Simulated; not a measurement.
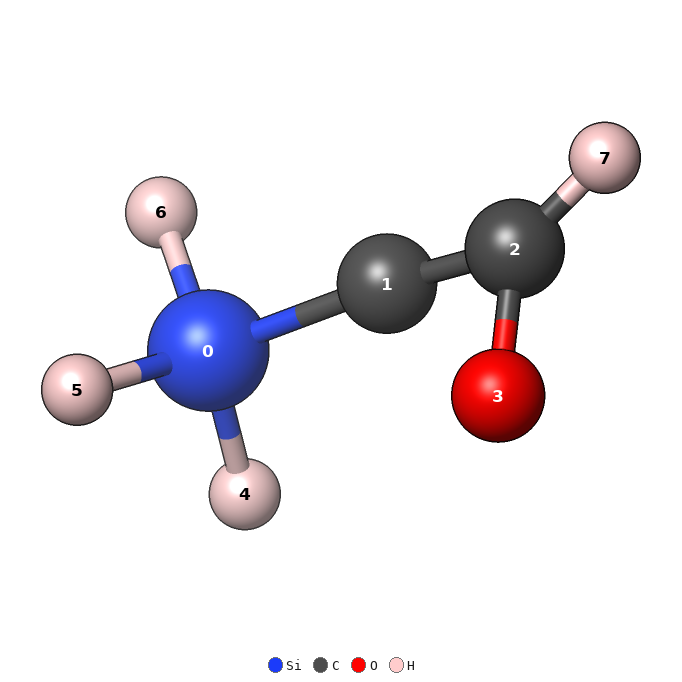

The picture shows the input geometry. Atoms are numbered from 0, in the order of the input.

Input file:

```yaml
crystal:
  periodic: [false, false, false]
  atoms:
    - {symbol: Si, position_ang: [-0.218303, 1.192347, -0.463291]}
    - {symbol: C, position_ang: [0.277902, -0.431923, 0.171325]}
    - {symbol: C, position_ang: [0.516541, -1.619780, 0.622905]}
    - {symbol: O, position_ang: [-0.792007, -1.763058, 0.567968]}
    - {symbol: H, position_ang: [-0.917934, 1.054308, -1.764492]}
    - {symbol: H, position_ang: [-1.104560, 1.884064, 0.505056]}
    - {symbol: H, position_ang: [1.049542, 1.945754, -0.634414]}
    - {symbol: H, position_ang: [1.281019, -2.318714, 0.939343]}
basis:
  gaussian: {orbitals: def2-SVP}
hamiltonian: {xc: {name: revPBE}}
md: {timestep: 1 fs, n_steps: 50, ensemble: nvt_nose_hoover, temperature: 700, initial_velocities: maxwell_boltzmann, seed: 222}
```

Command:

```sh
dft run in.yaml --threads 2 --pin off --events-out ev --progress --plain --max-ram 4352MiB
```

What the program printed (its end):

```
mean field -12051.19820389 eV, -442.8733653973 hartree, gradient 2.3e-5 eV, S^2 0.000000; 2 other end points of the search recorded, 0 dependent functions left out
the calculation of the forces begins
reference -12051.19824140 eV, -442.8733667761 hartree; 19, 19 occupied and 61, 61 virtual orbitals, 887 factors
md step    50: t =    50.00 fs  T =   416.3 K  F+E_penalty+E_count = -12051.19820389 eV  E_kin = 0.322891 eV  conserved = -12050.90064635 eV  (43 SCF iters)
Total energy: -12051.19824140 eV, -442.8733667761 hartree
Atom 0 at    -0.160301     1.331514    -0.530967 Å, force    -0.430936     0.612920     0.589038 eV/Å
Atom 1 at     0.207402    -0.266086     0.332029 Å, force     0.075058    -0.598779    -0.189138 eV/Å
Atom 2 at     0.383420    -1.613884     0.548335 Å, force     0.132484     0.023088     0.396908 eV/Å
Atom 3 at    -0.770288    -2.188807     0.670623 Å, force     0.665118     0.957645    -0.336971 eV/Å
Atom 4 at    -0.932515     1.190341    -1.804635 Å, force    -0.459348    -0.128294     0.027779 eV/Å
Atom 5 at    -0.773897     2.375350     0.469519 Å, force     0.270729    -0.663609    -0.735620 eV/Å
Atom 6 at     1.093509     1.953244    -1.115959 Å, force     0.274651    -0.298938     0.432663 eV/Å
Atom 7 at     1.386472    -2.119831     0.726487 Å, force    -0.527757     0.095965    -0.184658 eV/Å
Dipole moment:     0.367548     0.312699    -0.179434 e Å
```

Self-consistency was reached.

Run time: the calculation behind this (8 atoms in its input) needed 52 s of wall time on 2 threads of Arm Neoverse V1. The host was shared, so the time is rough. The program was a development build.
